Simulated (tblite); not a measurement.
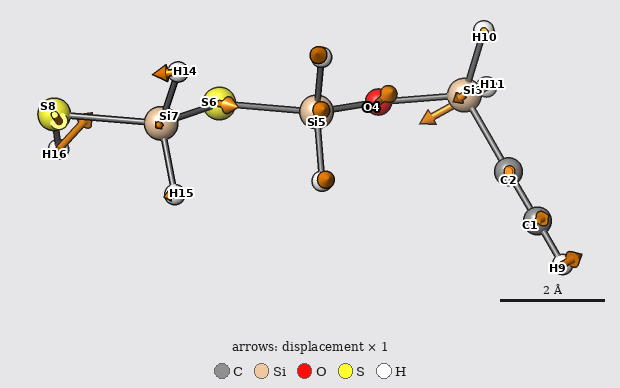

A relaxation of C₂H₈OS₂Si₃. The starting structure is drawn; orange arrows show the displacements, at their true length. The two geometries are superimposed by the best rigid fit.

The picture is a ball-and-stick view, seen at a tilt.

The calculation used GFN2-xTB geometry optimisation, gas phase (tblite). 

Which element moves most?

Hydrogen: up to 1.50 Å, against 1.08 Å for oxygen.

What happened in the run?

An H atom moves most after the best rigid fit: 1.50 Å. By element the largest moves are H 1.50 Å, O 1.08 Å, S 0.77 Å, Si 0.74 Å, C 0.41 Å. Some distances before and after: O–Si 1.659 → 1.598 Å, H–Si 1.485 → 1.460 Å, O–Si 1.660 → 1.638 Å, S–Si 2.122 → 2.139 Å. Among the angles between lasting bonds that change: Si–O–Si 137.1° → 156.1°, H–Si–H 107.8° → 116.2°, Si–S–Si 93.2° → 100.2°. Among other motions, groups turn about O–Si by about 135°, O–Si by about 125°, S–Si by about 45°. The energy falls by 24.5 kJ/mol in 155 geometry steps.

The GFN2-xTB geometry optimisation behind this (16 atoms in its input) needed 1.9 s of wall time on one thread of Arm Neoverse V1, with a peak memory of 0.18 GiB. The host was shared with other jobs, which can slow a run.
